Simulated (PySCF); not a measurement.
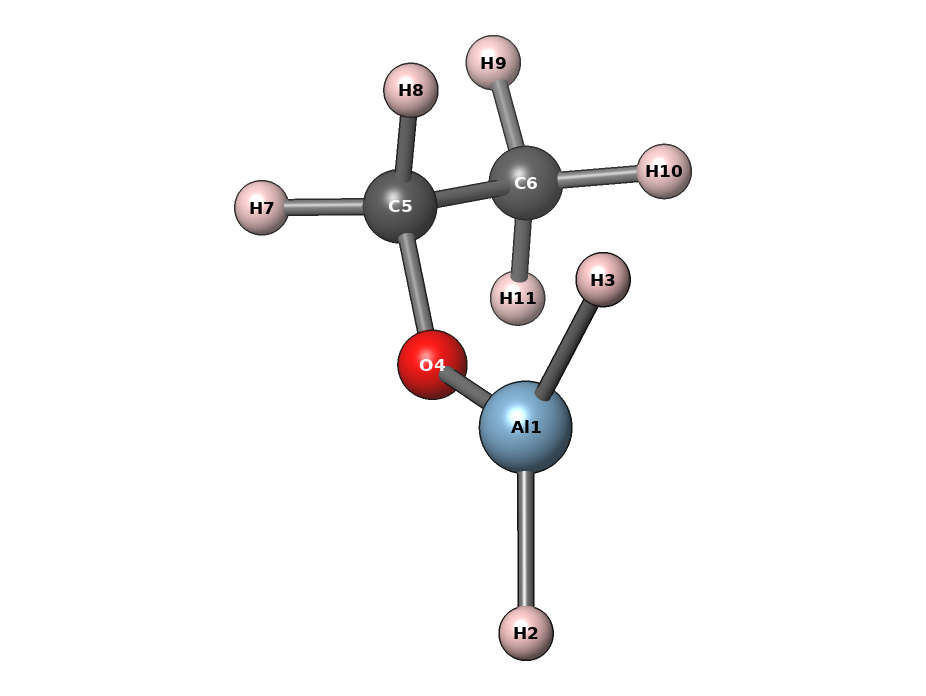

The computed structure is the end point of a PBE0-D3(BJ)/def2-SVP optimisation. No frequency run is at hand to confirm it as a minimum.

Estimate the angles H2–Al1–O4, H3–Al1–O4, Al1–O4–C5, O4–C5–C6, O4–C5–H7, O4–C5–H8, C6–C5–H7, C6–C5–H8, C5–C6–H9, C5–C6–H10, C5–C6–H11.

```tsv
angle	degrees
H2–Al1–O4	115.9
H3–Al1–O4	119.2
Al1–O4–C5	137.1
O4–C5–C6	111.4
O4–C5–H7	108.6
O4–C5–H8	111.3
C6–C5–H7	109.4
C6–C5–H8	109.6
C5–C6–H9	110.9
C5–C6–H10	110.9
C5–C6–H11	110.3
```

The PBE0-D3(BJ)/def2-SVP geometry optimisation behind this (11 atoms in its input) needed 43 s (wall time) on one thread of Arm Neoverse V2, with a peak memory of 0.37 GiB. The host was shared with other jobs.
